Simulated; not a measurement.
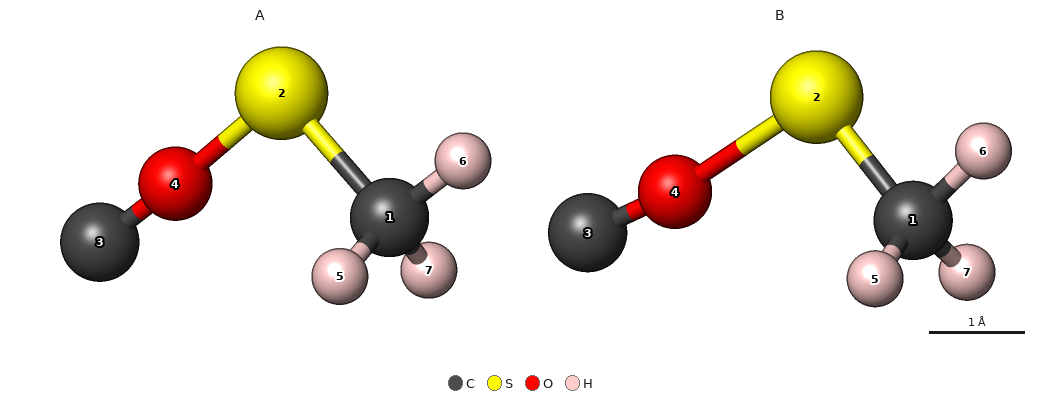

Two geometries of C$_{2}$H$_{3}$OS (charge +1), drawn at one scale. One is the start of a relaxation, the other its converged end. A ball-and-stick model, seen at a tilt.

Level of theory: RKS PBE-D4/def2-SVP. (force threshold 0.03 eV/Å; at most 250 steps)

Question: Which geometry has the lower energy?

Answer: Structure B is the relaxed one. It is one of the separated reactants of a reaction. C3 moves most after the best rigid fit: 0.40 Å. By element the largest moves are C 0.40 Å, O 0.27 Å, H 0.21 Å, S 0.19 Å. Among the contacts that change: S2–O4 1.630 → 2.023 Å, C1–S2 1.843 → 1.739 Å, C1–H6 1.092 → 1.143 Å, C3–O4 1.125 → 1.163 Å. Bond angles that change, for instance: S2–C1–H6 101.6° → 91.9°, S2–C1–H5 109.6° → 116.2°, S2–O4–C3 177.4° → 172.2°. Over 8 geometry steps the energy falls by 57.8 kJ/mol. The largest force component goes from 5.8 to 0.019 eV/Å.

Time and hardware: the run behind this (7 atoms in its input) took 8 s (wall time) on 2 threads of Arm Neoverse V2. Launch command: `dft run in.yaml --threads 2 --pin off --events-out ev --progress --plain --max-ram 4352MiB`. The host was shared, so the time is rough. The program was a development build.
